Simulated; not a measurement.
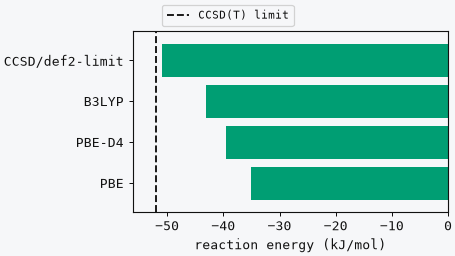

Electronic reaction energy of CH₇AlOSi ([CH3][Al]([OH])[SiH3]) + C₂H₆S₂ (CCSS) → C₂H₈S₂Si (CCSS[SiH3]) + CH₅AlO ([CH3][AlH][OH]) (SMILES in brackets) at several levels (functionals in def2-TZVPP unless a basis is named), isolated molecules at PBE0-D4 triple-zeta geometries, minima by their frequencies, no zero-point or thermal terms. The line is frozen-core CCSD(T) at the basis limit (MP2 extrapolated from triple and quadruple zeta, plus CCSD(T) less MP2 in a smaller set). No dispersion term is added to B3LYP and PBE.

> Which level comes closest to the line (CCSD(T) limit), and which misses most?

Closest CCSD/def2-limit (−50.9 kJ/mol), against −52.0 kJ/mol; farthest PBE (−35.1 kJ/mol).

> What do zero-point energy and temperature add?

Zero-point change −0.8 kJ/mol; at 298.15 K and 1 bar the CCSD(T) limit plus thermal terms gives an enthalpy of reaction of −54.1 and a free energy of −48.1 kJ/mol (harmonic PBE0-D4 modes, ideal gas).

Note: one conformer of each flexible molecule.
